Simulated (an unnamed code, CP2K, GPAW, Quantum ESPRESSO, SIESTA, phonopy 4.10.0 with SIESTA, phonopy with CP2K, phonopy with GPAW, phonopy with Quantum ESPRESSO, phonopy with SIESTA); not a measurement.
System: TaSb, space group Pm-3m.

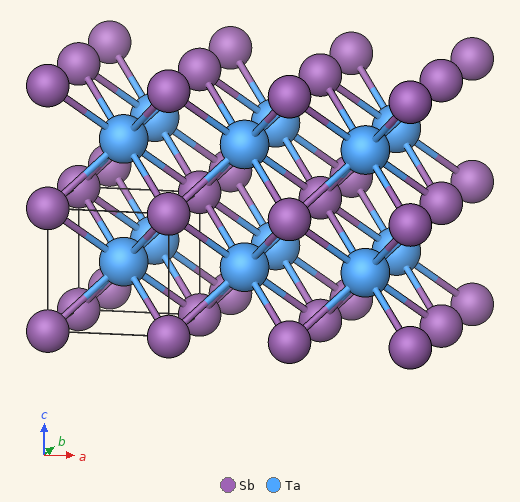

The structure (antimony purple, tantalum blue). 3×2×2 cells are drawn. Some periodic images of atoms are drawn too.

The structure is cubic, space group Pm-3m (No. 221). Conventional cell: a = 3.331 Å, b = 3.331 Å, c = 3.331 Å, α = 90.00°, β = 90.00°, γ = 90.00°. Nearest to Sb lie 8 Ta at 2.88 Å. Nearest to Ta lie 8 Sb at 2.88 Å. Farther neighbours are not listed.

```cif
data_structure
_symmetry_space_group_name_H-M 'P 1'
_symmetry_Int_Tables_number 1
_cell_length_a 3.3309
_cell_length_b 3.3309
_cell_length_c 3.3309
_cell_angle_alpha 90.000
_cell_angle_beta 90.000
_cell_angle_gamma 90.000
_cell_volume 36.96
loop_
_atom_site_label
_atom_site_type_symbol
_atom_site_fract_x
_atom_site_fract_y
_atom_site_fract_z
_atom_site_occupancy
Sb1 Sb 0.00000 0.00000 0.00000 1
Ta2 Ta 0.50000 0.50000 0.50000 1
```

Computed with phonopy 4.10.0 with SIESTA 5.4.2: DFT LDA, numerical atomic orbitals (DZP), PseudoDojo norm-conserving pseudopotentials converted to PSML. Settings: grid guard on, DZP basis, cutoff 800 Ry, orbital energy shift 0.02 Ry, smearing width 0.1 eV, 12×12×12 k-mesh, own relaxed cell on, 1×1×1 supercell, displacement 0.03 Å, n displaced cells 2.

No LO-TO term; unit eigenvectors of the mass-weighted matrix.

Question: What does the calculation give for the vibrational modes at Γ?

2 atoms give 6 modes, of which three are translations at zero and 3 are optical. In the optical mode the centre of mass rests, so Sb takes the share M(Ta)/(M(Sb) + M(Ta)) = 60 % of the kinetic energy. The highest mode in this list at Γ, 167.5 cm⁻¹, has its largest share on Sb (60 % of the kinetic energy).

Modes at Γ, with each element's share of the kinetic energy:

```
mode  frequency (cm⁻¹)  symmetry  Sb %  Ta %
   1               0.0       T1u    40    60
   2               0.0       T1u    40    60
   3               0.0       T1u    40    60
   4             167.5       T1u    60    40
   5             167.5       T1u    60    40
   6             167.5       T1u    60    40
```

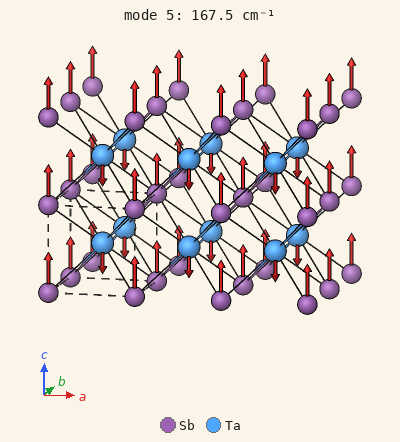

Displacement patterns of mode 5 at Γ; arrows are exaggerated. 3×2×2 cells are drawn.

Measured cost: 48 s on 4 threads of Intel Xeon at 2.70GHz, shared host (SIESTA, forces on displaced supercells, LDA, TaSb, 2 atoms, k-mesh 12×12×12, basis DZP, supercell 1×1×1).

[Host names and launcher messages were left out of these logs when they were recorded.]

[Logs are printed without paths, hosts, clocks, repeated set-up lines and the standing remarks that a program may print on its own settings, such as how far it seeks lower states.]

[Hosts, paths, dates, database ids (printed as entryN), source tags and the programs' standing remarks are cut or masked in the printed files.]

[This study's Quantum ESPRESSO runs used version 7.5.]
